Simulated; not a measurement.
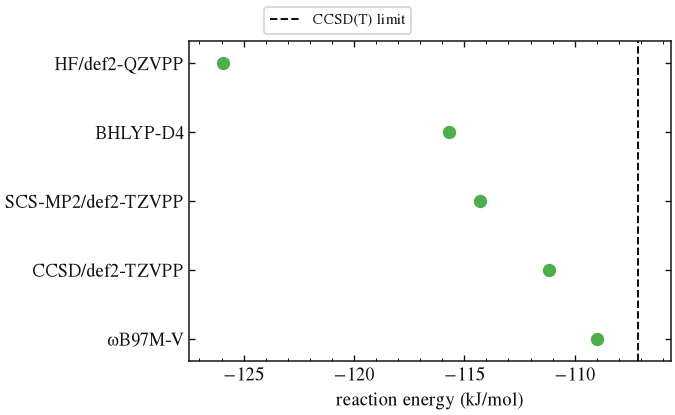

Electronic reaction energy of CH₇FOSi₂ (C[SiH2]O[SiH2]F) + H₂O (O) → Si₂H₅O₂F (O[SiH2]O[SiH2]F) + CH₄ (C) (SMILES in brackets) at several levels (functionals in def2-TZVPP unless a basis is named), isolated molecules at PBE0-D4 triple-zeta geometries, minima by their frequencies, no zero-point or thermal terms. The line is frozen-core CCSD(T) at the basis limit (MP2 extrapolated from triple and quadruple zeta, plus CCSD(T) less MP2 in a smaller set). The distance of SCS-MP2/def2-TZVPP and CCSD/def2-TZVPP to the limit includes basis error.

Which level comes closest to the line (CCSD(T) limit), and which misses most?

Closest ωB97M-V (−109.0 kJ/mol), against −107.1 kJ/mol; farthest HF/def2-QZVPP (−126.0 kJ/mol).

What do zero-point energy and temperature add?

Zero-point change 2.8 kJ/mol; at 298.15 K and 1 bar the CCSD(T) limit plus thermal terms gives an enthalpy of reaction of −105.5 and a free energy of −102.0 kJ/mol (harmonic PBE0-D4 modes, ideal gas).

Caveats: one conformer of each flexible molecule.
